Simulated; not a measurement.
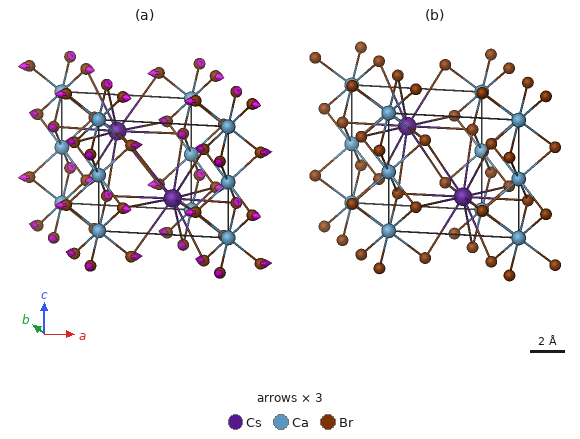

The structure of solid CsCaBr3 (built on the hexagonal perovskite (2H) type) (coarse preliminary run) before (left) and after (right) a relaxation, at one scale. The purple arrows give the displacements (the part carried along by the change of the cell is left out), magnified 3 times.

A ball-and-stick model of the cell of the calculation, seen slightly off an axis.

Case: hexagonal perovskite (2H) type (P6_3/mmc, No. 194).

Method: DFT PBE, scalar-relativistic, plane waves, PAW.

Input file:
```yaml
crystal:
  lattice:
    - [7.9763341488, 0.0, 0.0]
    - [-3.9881670744, 6.9077080019, 0.0]
    - [0.0, 0.0, 6.8145945392]
  atoms:
    - { symbol: Cs, position: [0.3333333333, 0.6666666667, 0.75] }
    - { symbol: Cs, position: [0.6666666667, 0.3333333333, 0.25] }
    - { symbol: Ca, position: [0.0, 0.0, 0.5] }
    - { symbol: Ca, position: [0.0, 0.0, 0.0] }
    - { symbol: Br, position: [0.146, 0.2919999999, 0.25] }
    - { symbol: Br, position: [0.854, 0.146, 0.75] }
    - { symbol: Br, position: [0.854, 0.7080000001, 0.75] }
    - { symbol: Br, position: [0.146, 0.854, 0.25] }
    - { symbol: Br, position: [0.7080000001, 0.854, 0.25] }
    - { symbol: Br, position: [0.2919999999, 0.146, 0.75] }
basis:
  ecutwfc: 420
kpoints:
  mp_grid: { grid: [3, 3, 4] }
hamiltonian:
  xc: pbe
scf:
  occupations: { method: gaussian, width: 0.1 }
  lower_state_search: "off"
output:
  forces: true
  stress: true
  eigenvalues: true
relax:
  adjacent_minimum: "off"
  f_tol: 0.04
  max_steps: 70
  cell: { stress_tol: 0.4 }
```

Run as
```bash
dft run input.yaml --threads 1 --pin off --max-ram 2560MiB --backend cpu --events-out ev --progress --plain --runs-dir out
```

**Describe what moved and what it gained.**

The largest moves relative to the cell, 0.24 Å, are those of Br5, Br6, Br7, Br8, Br9 and Br10. Br8 goes along [1 −1 0]. Cs and Ca stay in place. Cell: a = b 7.976 → 8.012 Å (+0.4 %), c 6.815 → 7.218 Å (+5.9 %). Volume +6.9 %. Some distances before and after: Ca3–Br10 2.640 → 2.901 Å, Ca3–Ca4 3.407 → 3.609 Å, Cs1–Br5 4.279 → 4.309 Å, Cs1–Br10 3.998 → 4.006 Å. Among the angles between lasting bonds that change: Cs1–Br8–Cs1 105.6° → 113.8°, Cs2–Br8–Cs2 171.8° → 178.8°, Cs1–Br8–Ca3 167.4° → 161.6°. The space group stays P6_3/mmc (No. 194). The energy falls by 2.010 eV per cell of the calculation in 3 accepted moves (4 points after the start). The largest force component goes from 2.4 to 0.0015 eV/Å. Pressure: 6.09 GPa at the start and −0.01 GPa at the end. At 1 point the geometry stayed and the basis and grid were re-selected for the new cell (energy shift of 0.8 meV per cell of the calculation at most each time). The run took 78 s on 1 thread of Arm Neoverse V1, on a shared host, peak memory 0.6 GiB.
